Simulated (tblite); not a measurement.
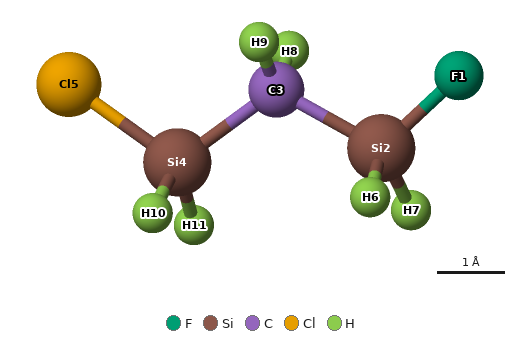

**Figure 1.** The structure (ball-and-stick view, seen at a tilt; atoms are numbered from 1 in the order of the input).

**Energy and gradient calculation of CH₆ClFSi₂**

System: CH₆ClFSi₂, SMILES F[SiH2]C[SiH2]Cl.
Method: GFN2-xTB, R-SCC (tblite 0.8.0).

The geometry comes from this level: PBE0-D4/def2-TZVP.

## Input file (xtb_job.py)
```python
"""GFN2-xTB energy and gradient"""
import json
import numpy as np
from tblite.interface import Calculator
from tblite.interface import symbols_to_numbers

symbols = list(map(str, np.loadtxt("start.xyz", skiprows=2, usecols=0, dtype=str, ndmin=1)))
numbers = np.array(symbols_to_numbers(symbols))
positions = np.loadtxt("start.xyz", skiprows=2, usecols=(1, 2, 3), ndmin=2) / 0.529177210903

calculator = Calculator("GFN2-xTB", numbers, positions, charge=0, uhf=0)
calculator.set("verbosity", 0)
calculator.set("accuracy", 0.1)
wfn = calculator.singlepoint()

print(f"total energy: {wfn.get('energy') * 27.211386:.8f} eV")
eps = np.atleast_2d(wfn.get("orbital-energies")) * 27.211386
occ = np.atleast_2d(wfn.get("orbital-occupations"))
filled = occ.sum(axis=0) if eps.shape[0] == 1 else occ[0]
homo = np.nonzero(filled > 0.5)[0].max()
print("  MO   occupation   energy/eV")
for i in range(max(0, homo - 4), min(eps.shape[1], homo + 5)):
    print(f"{i + 1:4d} {filled[i]:10.4f} {eps[0, i]:12.4f}")
mu = wfn.get("dipole") * 2.541746
print(f"dipole: {np.linalg.norm(mu):.4f} D, components " + " ".join(f"{c:.4f}" for c in mu))
q = wfn.get("charges")
g = wfn.get("gradient")
print("atom     charge      dE/dx        dE/dy        dE/dz   (Eh/bohr)")
for i, s in enumerate(symbols):
    print(f"{s:<2}{i + 1:<3} {q[i]:9.4f} {g[i, 0]:12.7f} {g[i, 1]:12.7f} {g[i, 2]:12.7f}")
print(f"gradient norm {np.linalg.norm(g):.6f} Eh/bohr")
out = {k: np.asarray(wfn.get(k)).tolist() for k in ("energy", "gradient", "charges", "dipole", "orbital-energies", "orbital-occupations")}
out.update(symbols=symbols, positions=(positions * 0.529177210903).tolist())
json.dump(out, open("results.json", "w"))
```

## File start.xyz
```
11

F     -2.790400    -0.889600     0.264600
Si    -1.446100    -0.535600    -0.530700
C     -0.153600     0.021300     0.680700
Si     1.500200     0.473500    -0.040400
Cl     2.776900     1.058700     1.464100
H     -1.770700     0.539900    -1.499000
H     -1.015600    -1.761000    -1.246800
H      0.003200    -0.778400     1.413600
H     -0.537600     0.892700     1.223400
H      1.378700     1.608300    -0.986100
H      2.120300    -0.686900    -0.722800
```

Hardware: 1 thread of Intel Xeon @ 2.50GHz (Skylake/Cascade Lake), 189 GiB of memory available, shared host.

Run as:
```bash
python xtb_job.py
```

## Log
```
total energy: -491.08672400 eV
  MO   occupation   energy/eV
  12     2.0000     -12.0987
  13     2.0000     -11.9495
  14     2.0000     -11.6549
  15     2.0000     -11.6016
  16     2.0000     -11.3239
  17     0.0000      -5.5272
  18     0.0000      -5.0624
  19     0.0000      -5.0500
  20     0.0000      -4.7455
dipole: 1.4865 D, components -0.1700 -0.2139 -1.4611
atom     charge      dE/dx        dE/dy        dE/dz   (Eh/bohr)
F 1     -0.2609    0.0029790    0.0008365   -0.0012742
Si2      0.5413    0.0010263    0.0032155    0.0263434
C 3     -0.2612    0.0022498   -0.0011348   -0.0163979
Si4      0.4999   -0.0217746   -0.0061214    0.0082932
Cl5     -0.2673    0.0069067    0.0031154    0.0076931
H 6     -0.0876    0.0005634    0.0066401   -0.0072065
H 7     -0.0878    0.0048236   -0.0062987   -0.0057971
H 8      0.0408    0.0018859   -0.0033731   -0.0012231
H 9      0.0408   -0.0003604    0.0035296   -0.0019656
H 10    -0.0790   -0.0008643    0.0051286   -0.0048495
H 11    -0.0789    0.0025645   -0.0055376   -0.0036158
gradient norm 0.044894 Eh/bohr
```

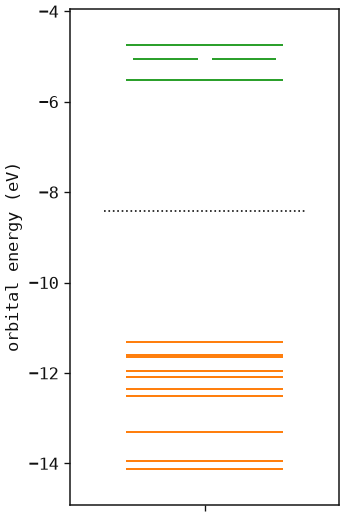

**Figure 2.** Orbital energies near the frontier; the dotted line parts filled from empty levels, and levels within 0.02 eV of each other stand side by side. Highest filled −11.32 eV, lowest empty −5.53 eV, 5.79 eV apart.

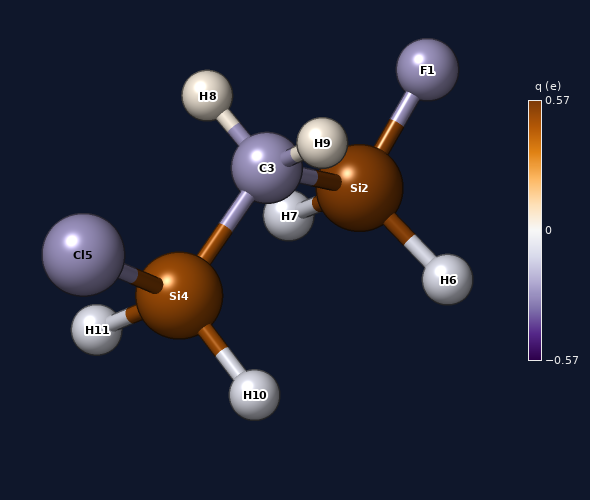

**Figure 3.** Mulliken charges, as the colour of each atom (ball-and-stick view, seen at an oblique angle; atoms are numbered from 1 in the order of the input). By element: F −0.26, Si +0.50 to +0.54, C −0.26, Cl −0.27 and H −0.09 to +0.04 e.

## Summary

| quantity | value |
| --- | --- |
| outcome | converged |
| total energy | −18.047104 hartree |
| basis functions | 41 |
| largest force | 1.366 eV/Å |
| HOMO | −11.32 eV |
| LUMO | −5.53 eV |
| dipole moment | 1.49 D |
| peak memory | 0.067 GiB |

Run time: the tblite run behind this (11 atoms in its input) took 0.45 s of wall time on one thread of Intel Xeon at 2.5 GHz (Skylake/Cascade Lake). The machine was shared with other jobs.
